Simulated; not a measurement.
## Molecular dynamics of GaH3O3 (part 1 of 3)

The run: molecular dynamics of GaH3O3. Method and program: RKS LDA/def2-SVP.

It belongs to a series of runs on one base structure; here: dynamics from the start.

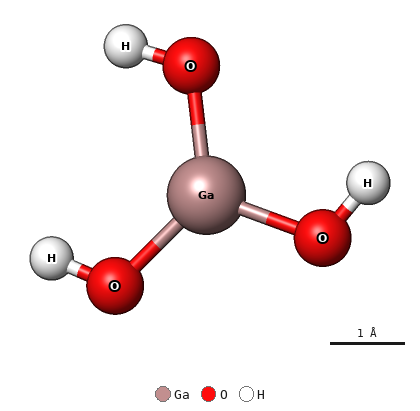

*The structure as given in the input (ball-and-stick view, seen at a tilt). Sticks mark near contacts.*

Bond lengths as drawn: Ga–O 1.76 to 1.77 Å and H–O 0.97 to 0.98 Å.

**Input**
```yaml
crystal:
  periodic: [false, false, false]
  atoms:
    - { symbol: Ga, position_ang: [0.059685, -0.280542, 0.102945] }
    - { symbol: O, position_ang: [-0.079332, -0.048138, 1.845285] }
    - { symbol: H, position_ang: [-1.000712, -0.024264, 2.161573] }
    - { symbol: O, position_ang: [1.687123, -0.297197, -0.560464] }
    - { symbol: H, position_ang: [1.667011, -0.436343, -1.526032] }
    - { symbol: O, position_ang: [-1.287196, -0.49822, -1.027241] }
    - { symbol: H, position_ang: [-2.165878, -0.495297, -0.605364] }
basis:
  gaussian: { orbitals: def2-SVP }
hamiltonian:
  xc: lda
md:
  timestep: 0.5
  n_steps: 100
  ensemble: nvt_langevin
  temperature: 300.0
  initial_velocities: maxwell_boltzmann
  seed: 801458
  friction: 0.02
```

Launch command:
```bash
dft run input.yaml --threads 1 --pin off --max-ram 2048MiB --backend cpu --events-out ev --progress --plain --runs-dir out
```

**What the program printed**
```
Engine: dft, aarch64-unknown-linux-gnu
Functional definition: SPW92
  exchange = slater_x
  correlation = pw_c
958 factors; their error is unknown
mean field evaluation 1: about -58414.8803 eV, gradient 1.0e2 eV
mean field evaluation 2: about -58338.4471 eV, gradient 2.2e2 eV
mean field evaluation 4: about -58430.8889 eV, gradient 2.6e1 eV
mean field evaluation 8: about -58432.0965 eV, gradient 2.1e-1 eV
mean field evaluation 16: about -58432.0622 eV, gradient 3.7e-5 eV
mean field -58432.06222834 eV, -2147.3386802171 hartree, gradient 3.7e-5 eV, S^2 0.000000; 0 other end points of the search recorded, 0 dependent functions left out
the calculation of the forces begins
reference -58432.06226270 eV, -2147.3386814799 hartree; 29, 29 occupied and 60, 60 virtual orbitals, 958 factors
md step     0: t =     0.00 fs  T =   257.1 K  F+E_penalty+E_count = -58432.06222834 eV  E_kin = 0.232668 eV  (26 SCF iters)
these checks for a lower state are left out or cut short: starts, cluster_reference, orbital_swaps, neighbouring_geometries, increment
958 factors; their error is unknown
mean field -58432.06060324 eV, -2147.3386204958 hartree, gradient 8.7e-5 eV, S^2 0.000000; 0 other end points of the search recorded, 0 dependent functions left out
the calculation of the forces begins
reference -58432.06063760 eV, -2147.3386217585 hartree; 29, 29 occupied and 60, 60 virtual orbitals, 958 factors
md step     1: t =     0.50 fs  T =   250.4 K  F+E_penalty+E_count = -58432.06060324 eV  E_kin = 0.226541 eV  (26 SCF iters)
[... from here on the SCF iterations and repeated set-up lines of each step are left out, up to the last step ...]
md step     2: t =     1.00 fs  T =   239.2 K  F+E_penalty+E_count = -58432.05539577 eV  E_kin = 0.216437 eV  (28 SCF iters)
md step     3: t =     1.50 fs  T =   228.4 K  F+E_penalty+E_count = -58432.04722924 eV  E_kin = 0.206691 eV  (28 SCF iters)
md step     4: t =     2.00 fs  T =   210.2 K  F+E_penalty+E_count = -58432.03875663 eV  E_kin = 0.190211 eV  (27 SCF iters)
md step     5: t =     2.50 fs  T =   199.9 K  F+E_penalty+E_count = -58432.03295627 eV  E_kin = 0.180833 eV  (26 SCF iters)
md step     6: t =     3.00 fs  T =   198.8 K  F+E_penalty+E_count = -58432.03160859 eV  E_kin = 0.179863 eV  (26 SCF iters)
md step     7: t =     3.50 fs  T =   232.1 K  F+E_penalty+E_count = -58432.03235679 eV  E_kin = 0.209975 eV  (26 SCF iters)
md step     8: t =     4.00 fs  T =   225.1 K  F+E_penalty+E_count = -58432.02957114 eV  E_kin = 0.203638 eV  (26 SCF iters)
md step     9: t =     4.50 fs  T =   210.6 K  F+E_penalty+E_count = -58432.02303669 eV  E_kin = 0.190524 eV  (26 SCF iters)
md step    10: t =     5.00 fs  T =   226.0 K  F+E_penalty+E_count = -58432.01240789 eV  E_kin = 0.204522 eV  (26 SCF iters)
md step    11: t =     5.50 fs  T =   194.8 K  F+E_penalty+E_count = -58431.99769376 eV  E_kin = 0.176242 eV  (27 SCF iters)
md step    12: t =     6.00 fs  T =   197.9 K  F+E_penalty+E_count = -58431.98170041 eV  E_kin = 0.179073 eV  (28 SCF iters)
md step    13: t =     6.50 fs  T =   172.5 K  F+E_penalty+E_count = -58431.96706120 eV  E_kin = 0.156071 eV  (27 SCF iters)
md step    14: t =     7.00 fs  T =   155.3 K  F+E_penalty+E_count = -58431.95662028 eV  E_kin = 0.140535 eV  (27 SCF iters)
md step    15: t =     7.50 fs  T =   159.5 K  F+E_penalty+E_count = -58431.95067203 eV  E_kin = 0.144358 eV  (27 SCF iters)
md step    16: t =     8.00 fs  T =   158.0 K  F+E_penalty+E_count = -58431.94860516 eV  E_kin = 0.142979 eV  (27 SCF iters)
md step    17: t =     8.50 fs  T =   168.0 K  F+E_penalty+E_count = -58431.94896092 eV  E_kin = 0.151967 eV  (27 SCF iters)
md step    18: t =     9.00 fs  T =   163.0 K  F+E_penalty+E_count = -58431.94627012 eV  E_kin = 0.147469 eV  (27 SCF iters)
md step    19: t =     9.50 fs  T =   158.5 K  F+E_penalty+E_count = -58431.93843195 eV  E_kin = 0.143392 eV  (27 SCF iters)
md step    20: t =    10.00 fs  T =   174.4 K  F+E_penalty+E_count = -58431.92673517 eV  E_kin = 0.157834 eV  (26 SCF iters)
md step    21: t =    10.50 fs  T =   154.9 K  F+E_penalty+E_count = -58431.91352358 eV  E_kin = 0.140151 eV  (27 SCF iters)
md step    22: t =    11.00 fs  T =   115.6 K  F+E_penalty+E_count = -58431.90516461 eV  E_kin = 0.104572 eV  (27 SCF iters)
md step    23: t =    11.50 fs  T =   108.7 K  F+E_penalty+E_count = -58431.90353985 eV  E_kin = 0.098323 eV  (27 SCF iters)
md step    24: t =    12.00 fs  T =   101.8 K  F+E_penalty+E_count = -58431.90614659 eV  E_kin = 0.092151 eV  (27 SCF iters)
md step    25: t =    12.50 fs  T =    89.4 K  F+E_penalty+E_count = -58431.90911192 eV  E_kin = 0.080864 eV  (27 SCF iters)
md step    26: t =    13.00 fs  T =    86.0 K  F+E_penalty+E_count = -58431.91068794 eV  E_kin = 0.077837 eV  (27 SCF iters)
md step    27: t =    13.50 fs  T =    89.9 K  F+E_penalty+E_count = -58431.90965841 eV  E_kin = 0.081300 eV  (27 SCF iters)
md step    28: t =    14.00 fs  T =    77.0 K  F+E_penalty+E_count = -58431.90768139 eV  E_kin = 0.069682 eV  (26 SCF iters)
md step    29: t =    14.50 fs  T =    88.5 K  F+E_penalty+E_count = -58431.90869645 eV  E_kin = 0.080082 eV  (28 SCF iters)
md step    30: t =    15.00 fs  T =   100.0 K  F+E_penalty+E_count = -58431.91165173 eV  E_kin = 0.090458 eV  (28 SCF iters)
md step    31: t =    15.50 fs  T =   107.9 K  F+E_penalty+E_count = -58431.91538732 eV  E_kin = 0.097637 eV  (27 SCF iters)
md step    32: t =    16.00 fs  T =   143.0 K  F+E_penalty+E_count = -58431.91865590 eV  E_kin = 0.129347 eV  (27 SCF iters)
md step    33: t =    16.50 fs  T =   161.9 K  F+E_penalty+E_count = -58431.91900676 eV  E_kin = 0.146507 eV  (26 SCF iters)
md step    34: t =    17.00 fs  T =   162.8 K  F+E_penalty+E_count = -58431.91764965 eV  E_kin = 0.147315 eV  (26 SCF iters)
md step    35: t =    17.50 fs  T =   184.5 K  F+E_penalty+E_count = -58431.92066184 eV  E_kin = 0.166935 eV  (27 SCF iters)
md step    36: t =    18.00 fs  T =   206.3 K  F+E_penalty+E_count = -58431.92930788 eV  E_kin = 0.186661 eV  (27 SCF iters)
md step    37: t =    18.50 fs  T =   195.0 K  F+E_penalty+E_count = -58431.93936720 eV  E_kin = 0.176416 eV  (27 SCF iters)
md step    38: t =    19.00 fs  T =   174.5 K  F+E_penalty+E_count = -58431.94903301 eV  E_kin = 0.157878 eV  (26 SCF iters)
md step    39: t =    19.50 fs  T =   210.4 K  F+E_penalty+E_count = -58431.96032131 eV  E_kin = 0.190344 eV  (27 SCF iters)
md step    40: t =    20.00 fs  T =   214.5 K  F+E_penalty+E_count = -58431.96974677 eV  E_kin = 0.194093 eV  (27 SCF iters)
md step    41: t =    20.50 fs  T =   227.4 K  F+E_penalty+E_count = -58431.97357471 eV  E_kin = 0.205733 eV  (26 SCF iters)
md step    42: t =    21.00 fs  T =   220.2 K  F+E_penalty+E_count = -58431.97318020 eV  E_kin = 0.199255 eV  (26 SCF iters)
md step    43: t =    21.50 fs  T =   230.8 K  F+E_penalty+E_count = -58431.97412301 eV  E_kin = 0.208868 eV  (26 SCF iters)
md step    44: t =    22.00 fs  T =   229.2 K  F+E_penalty+E_count = -58431.97864039 eV  E_kin = 0.207412 eV  (26 SCF iters)
md step    45: t =    22.50 fs  T =   220.9 K  F+E_penalty+E_count = -58431.98657508 eV  E_kin = 0.199855 eV  (26 SCF iters)
md step    46: t =    23.00 fs  T =   248.4 K  F+E_penalty+E_count = -58431.99510849 eV  E_kin = 0.224762 eV  (26 SCF iters)
md step    47: t =    23.50 fs  T =   246.5 K  F+E_penalty+E_count = -58432.00069781 eV  E_kin = 0.223017 eV  (26 SCF iters)
md step    48: t =    24.00 fs  T =   254.7 K  F+E_penalty+E_count = -58432.00264715 eV  E_kin = 0.230455 eV  (26 SCF iters)
md step    49: t =    24.50 fs  T =   254.2 K  F+E_penalty+E_count = -58431.99913741 eV  E_kin = 0.229961 eV  (26 SCF iters)
md step    50: t =    25.00 fs  T =   245.0 K  F+E_penalty+E_count = -58431.99103381 eV  E_kin = 0.221721 eV  (26 SCF iters)
md step    51: t =    25.50 fs  T =   252.7 K  F+E_penalty+E_count = -58431.98259836 eV  E_kin = 0.228663 eV  (26 SCF iters)
md step    52: t =    26.00 fs  T =   256.0 K  F+E_penalty+E_count = -58431.97358862 eV  E_kin = 0.231659 eV  (26 SCF iters)
md step    53: t =    26.50 fs  T =   273.4 K  F+E_penalty+E_count = -58431.96639773 eV  E_kin = 0.247374 eV  (26 SCF iters)
md step    54: t =    27.00 fs  T =   251.8 K  F+E_penalty+E_count = -58431.96411826 eV  E_kin = 0.227876 eV  (26 SCF iters)
md step    55: t =    27.50 fs  T =   242.2 K  F+E_penalty+E_count = -58431.96358069 eV  E_kin = 0.219170 eV  (26 SCF iters)
md step    56: t =    28.00 fs  T =   264.9 K  F+E_penalty+E_count = -58431.96037452 eV  E_kin = 0.239646 eV  (26 SCF iters)
md step    57: t =    28.50 fs  T =   260.9 K  F+E_penalty+E_count = -58431.95297051 eV  E_kin = 0.236034 eV  (26 SCF iters)
md step    58: t =    29.00 fs  T =   275.7 K  F+E_penalty+E_count = -58431.94059359 eV  E_kin = 0.249444 eV  (26 SCF iters)
md step    59: t =    29.50 fs  T =   296.4 K  F+E_penalty+E_count = -58431.92199417 eV  E_kin = 0.268225 eV  (26 SCF iters)
md step    60: t =    30.00 fs  T =   293.0 K  F+E_penalty+E_count = -58431.89790394 eV  E_kin = 0.265079 eV  (26 SCF iters)
md step    61: t =    30.50 fs  T =   263.8 K  F+E_penalty+E_count = -58431.87570833 eV  E_kin = 0.238706 eV  (27 SCF iters)
md step    62: t =    31.00 fs  T =   264.7 K  F+E_penalty+E_count = -58431.86115353 eV  E_kin = 0.239479 eV  (27 SCF iters)
md step    63: t =    31.50 fs  T =   247.2 K  F+E_penalty+E_count = -58431.85393815 eV  E_kin = 0.223652 eV  (27 SCF iters)
md step    64: t =    32.00 fs  T =   233.6 K  F+E_penalty+E_count = -58431.84781461 eV  E_kin = 0.211401 eV  (27 SCF iters)
md step    65: t =    32.50 fs  T =   253.1 K  F+E_penalty+E_count = -58431.84205098 eV  E_kin = 0.229019 eV  (27 SCF iters)
md step    66: t =    33.00 fs  T =   237.6 K  F+E_penalty+E_count = -58431.83995444 eV  E_kin = 0.215010 eV  (26 SCF iters)
md step    67: t =    33.50 fs  T =   229.2 K  F+E_penalty+E_count = -58431.83925564 eV  E_kin = 0.207395 eV  (26 SCF iters)
md step    68: t =    34.00 fs  T =   235.7 K  F+E_penalty+E_count = -58431.83805931 eV  E_kin = 0.213281 eV  (27 SCF iters)
md step    69: t =    34.50 fs  T =   213.7 K  F+E_penalty+E_count = -58431.83523018 eV  E_kin = 0.193351 eV  (27 SCF iters)
md step    70: t =    35.00 fs  T =   189.0 K  F+E_penalty+E_count = -58431.83003756 eV  E_kin = 0.170995 eV  (27 SCF iters)
md step    71: t =    35.50 fs  T =   209.7 K  F+E_penalty+E_count = -58431.83090660 eV  E_kin = 0.189704 eV  (27 SCF iters)
md step    72: t =    36.00 fs  T =   223.0 K  F+E_penalty+E_count = -58431.84184317 eV  E_kin = 0.201803 eV  (27 SCF iters)
md step    73: t =    36.50 fs  T =   233.5 K  F+E_penalty+E_count = -58431.85524951 eV  E_kin = 0.211257 eV  (27 SCF iters)
md step    74: t =    37.00 fs  T =   240.8 K  F+E_penalty+E_count = -58431.86480406 eV  E_kin = 0.217858 eV  (27 SCF iters)
md step    75: t =    37.50 fs  T =   233.2 K  F+E_penalty+E_count = -58431.86877857 eV  E_kin = 0.210997 eV  (27 SCF iters)
md step    76: t =    38.00 fs  T =   246.7 K  F+E_penalty+E_count = -58431.86828642 eV  E_kin = 0.223201 eV  (27 SCF iters)
md step    77: t =    38.50 fs  T =   240.5 K  F+E_penalty+E_count = -58431.86654702 eV  E_kin = 0.217628 eV  (27 SCF iters)
md step    78: t =    39.00 fs  T =   239.7 K  F+E_penalty+E_count = -58431.86776069 eV  E_kin = 0.216896 eV  (26 SCF iters)
md step    79: t =    39.50 fs  T =   249.3 K  F+E_penalty+E_count = -58431.87596494 eV  E_kin = 0.225577 eV  (26 SCF iters)
md step    80: t =    40.00 fs  T =   271.7 K  F+E_penalty+E_count = -58431.88874679 eV  E_kin = 0.245824 eV  (27 SCF iters)
md step    81: t =    40.50 fs  T =   290.4 K  F+E_penalty+E_count = -58431.90249562 eV  E_kin = 0.262791 eV  (27 SCF iters)
md step    82: t =    41.00 fs  T =   308.6 K  F+E_penalty+E_count = -58431.91081893 eV  E_kin = 0.279215 eV  (27 SCF iters)
md step    83: t =    41.50 fs  T =   317.3 K  F+E_penalty+E_count = -58431.90741944 eV  E_kin = 0.287066 eV  (27 SCF iters)
md step    84: t =    42.00 fs  T =   308.6 K  F+E_penalty+E_count = -58431.89555541 eV  E_kin = 0.279260 eV  (27 SCF iters)
md step    85: t =    42.50 fs  T =   271.8 K  F+E_penalty+E_count = -58431.88261289 eV  E_kin = 0.245955 eV  (27 SCF iters)
md step    86: t =    43.00 fs  T =   276.1 K  F+E_penalty+E_count = -58431.87694344 eV  E_kin = 0.249808 eV  (27 SCF iters)
md step    87: t =    43.50 fs  T =   280.6 K  F+E_penalty+E_count = -58431.87906264 eV  E_kin = 0.253922 eV  (27 SCF iters)
md step    88: t =    44.00 fs  T =   284.1 K  F+E_penalty+E_count = -58431.88635034 eV  E_kin = 0.257022 eV  (27 SCF iters)
md step    89: t =    44.50 fs  T =   293.7 K  F+E_penalty+E_count = -58431.89780538 eV  E_kin = 0.265790 eV  (27 SCF iters)
md step    90: t =    45.00 fs  T =   290.4 K  F+E_penalty+E_count = -58431.90742962 eV  E_kin = 0.262757 eV  (28 SCF iters)
md step    91: t =    45.50 fs  T =   291.1 K  F+E_penalty+E_count = -58431.91375421 eV  E_kin = 0.263418 eV  (27 SCF iters)
md step    92: t =    46.00 fs  T =   284.4 K  F+E_penalty+E_count = -58431.90782351 eV  E_kin = 0.257314 eV  (27 SCF iters)
md step    93: t =    46.50 fs  T =   299.6 K  F+E_penalty+E_count = -58431.88668490 eV  E_kin = 0.271042 eV  (28 SCF iters)
md step    94: t =    47.00 fs  T =   263.7 K  F+E_penalty+E_count = -58431.85905067 eV  E_kin = 0.238576 eV  (27 SCF iters)
md step    95: t =    47.50 fs  T =   243.5 K  F+E_penalty+E_count = -58431.84290566 eV  E_kin = 0.220285 eV  (27 SCF iters)
md step    96: t =    48.00 fs  T =   241.7 K  F+E_penalty+E_count = -58431.84511575 eV  E_kin = 0.218691 eV  (28 SCF iters)
md step    97: t =    48.50 fs  T =   241.5 K  F+E_penalty+E_count = -58431.86037206 eV  E_kin = 0.218528 eV  (28 SCF iters)
md step    98: t =    49.00 fs  T =   269.1 K  F+E_penalty+E_count = -58431.87970094 eV  E_kin = 0.243458 eV  (28 SCF iters)
md step    99: t =    49.50 fs  T =   271.4 K  F+E_penalty+E_count = -58431.88879413 eV  E_kin = 0.245530 eV  (28 SCF iters)
these checks for a lower state are left out or cut short: starts, cluster_reference, orbital_swaps, neighbouring_geometries, increment
958 factors; their error is unknown
mean field -58431.88295240 eV, -2147.3320919478 hartree, gradient 7.5e-5 eV, S^2 0.000000; 0 other end points of the search recorded, 0 dependent functions left out
the calculation of the forces begins
reference -58431.88298791 eV, -2147.3320932527 hartree; 29, 29 occupied and 60, 60 virtual orbitals, 958 factors
958 factors; their error is unknown
mean field evaluation 608: about -58431.8830 eV, gradient 3.1e-4 eV
mean field -58431.88295240 eV, -2147.3320919478 hartree, gradient 7.5e-5 eV, S^2 0.000000; 1 other end points of the search recorded, 0 dependent functions left out
the calculation of the forces begins
reference -58431.88298791 eV, -2147.3320932527 hartree; 29, 29 occupied and 60, 60 virtual orbitals, 958 factors
md step   100: t =    50.00 fs  T =   253.4 K  F+E_penalty+E_count = -58431.88295240 eV  E_kin = 0.229252 eV  (27 SCF iters)
```

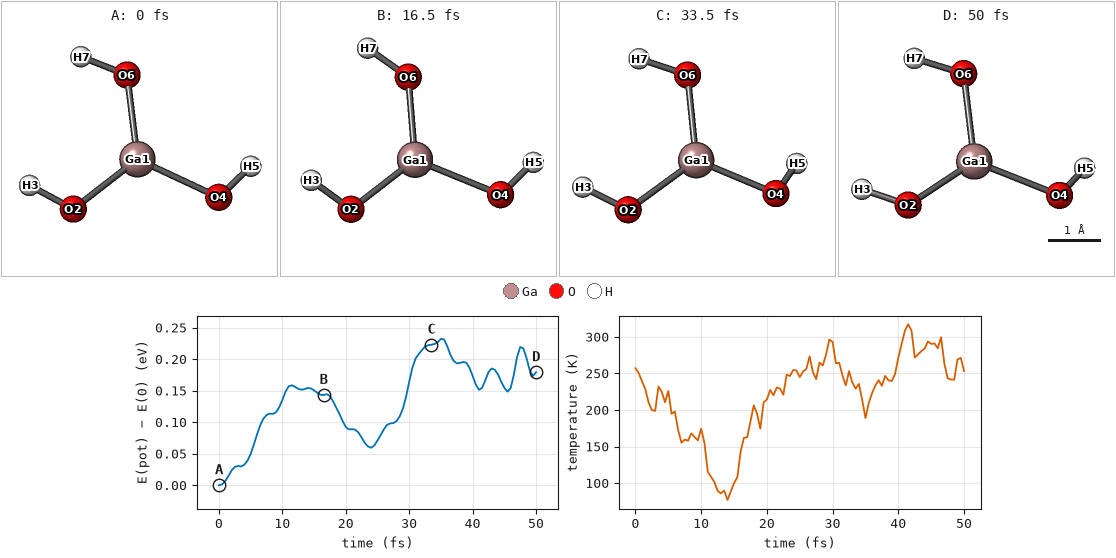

*Frames of the molecular dynamics (ball-and-stick, seen at a tilt) above the curves, on which the letters mark them.*

The trajectory kept here has 101 frames over 50 fs. The temperature starts at 257 K, ranges from 77 to 317 K and averages 260 K over the second half. The potential energy ends 0.179 eV above its first value. After an unweighted best fit of the last frame on the first, the root-mean-square displacement is 0.14 Å.

```
Total energy: -58431.88298791 eV, -2147.3320932527 hartree
Atom 0 at     0.037382    -0.277109     0.142648 Å, force    -0.122945    -0.257686    -2.528587 eV/Å
Atom 1 at    -0.253993    -0.143458     1.834361 Å, force     0.014063     0.060346     1.175731 eV/Å
Atom 2 at    -1.108407    -0.485064     2.156795 Å, force     0.031408     0.080080    -0.111933 eV/Å
Atom 3 at     1.673192    -0.207433    -0.608305 Å, force    -0.837926    -0.311806    -0.013883 eV/Å
Atom 4 at     1.628932    -0.564912    -1.532762 Å, force    -0.087764     0.342184     0.653383 eV/Å
Atom 5 at    -1.333737    -0.463102    -1.071014 Å, force    -0.380212    -0.092431     1.544000 eV/Å
Atom 6 at    -2.220828    -0.556080    -0.591738 Å, force     1.383376     0.179312    -0.718711 eV/Å
Dipole moment:    -0.523222    -0.241648     0.082656 e Å
```

**Trajectory as extended XYZ (Å, eV, eV/Å), 59 of the 101 frames kept, from step=0 to step=100**
```
7
Properties=species:S:1:pos:R:3:forces:R:3 step=0 time_fs=0.0 energy=-58432.06223 temperature=257.1
Ga    0.0597   -0.2805    0.1029    0.0012  -0.0007   0.0033
O    -0.0793   -0.0481    1.8453   -0.0027   0.0042   0.0004
H    -1.0007   -0.0243    2.1616    0.0006  -0.0032   0.0016
O     1.6871   -0.2972   -0.5605   -0.0049  -0.0016  -0.0031
H     1.6670   -0.4363   -1.5260    0.0041   0.0005  -0.0014
O    -1.2872   -0.4982   -1.0272    0.0010  -0.0005  -0.0014
H    -2.1659   -0.4953   -0.6054    0.0006   0.0013   0.0006
```

The LDA/def2-SVP dynamics run behind this (7 atoms in its input) took 2.1 min of wall time on one thread of Arm Neoverse V2, with a peak memory of 0.12 GiB. The host was shared with other jobs. The program was a development build.
